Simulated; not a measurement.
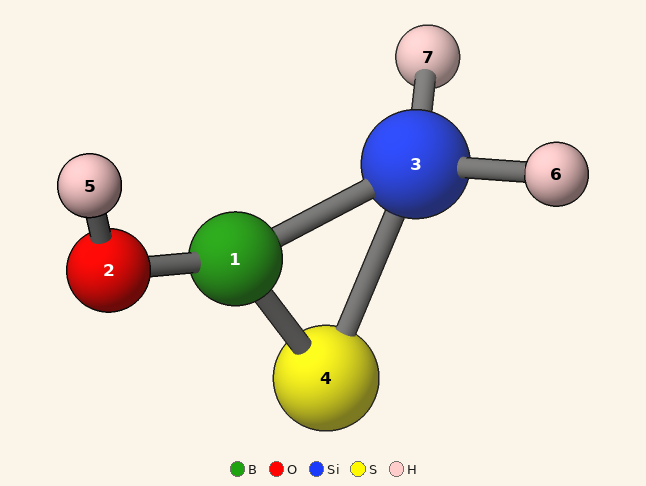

Numbered structure. The computed structure is the end point of a PBE-D4/def2-SVP optimisation. No frequency run is at hand to confirm it as a minimum.

Which atoms are bonded, and how long are the bonds?

```json
{"bond": "B1–O2", "length (Å)": "1.353"}
{"bond": "B1–Si3", "length (Å)": "1.952"}
{"bond": "B1–S4", "length (Å)": "1.801"}
{"bond": "O2–H5", "length (Å)": "0.974"}
{"bond": "Si3–S4", "length (Å)": "2.223"}
{"bond": "Si3–H6", "length (Å)": "1.501"}
{"bond": "Si3–H7", "length (Å)": "1.501"}
```

Run time: the calculation behind this (7 atoms in its input) took 30 s of wall time on 2 threads of Arm Neoverse V1. The host was shared, and the program was a development build.
